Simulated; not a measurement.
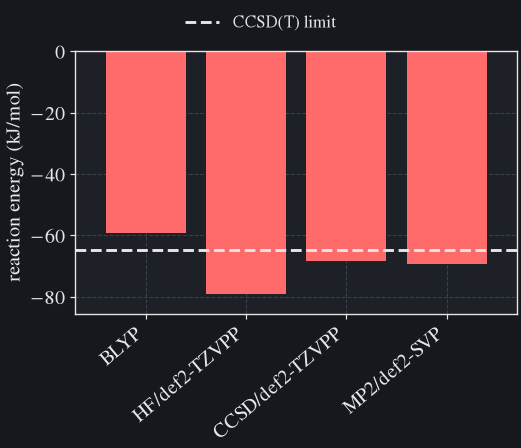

Electronic reaction energy of BSiSbNH₇ (N[B]([SiH3])[SbH2]) + SiN₂H₆ (NN[SiH3]) → Si₂N₂H₈ (NN([SiH3])[SiH3]) + BSbNH₅ (N[BH][SbH2]) (SMILES in brackets) at several levels (functionals in def2-TZVPP unless a basis is named), isolated molecules at PBE0-D4 triple-zeta geometries, minima by their frequencies, no zero-point or thermal terms. The line is frozen-core CCSD(T) at the basis limit (MP2 extrapolated from triple and quadruple zeta, plus CCSD(T) less MP2 in a smaller set). The distance of CCSD/def2-TZVPP and MP2/def2-SVP to the limit includes basis error. Core potentials past Kr.

What range do the values span, the line included?

Answer. From −79.2 kJ/mol (HF/def2-TZVPP) to −59.4 kJ/mol (BLYP).

Which level comes closest to the line (CCSD(T) limit), and which misses most?

Answer. Closest CCSD/def2-TZVPP (−68.3 kJ/mol), against −64.9 kJ/mol; farthest HF/def2-TZVPP (−79.2 kJ/mol).

Note: outer-core shells are correlated without core-valence functions, which makes the correlated values less sure; spin-orbit coupling is left out, and with Sb it can shift these values.
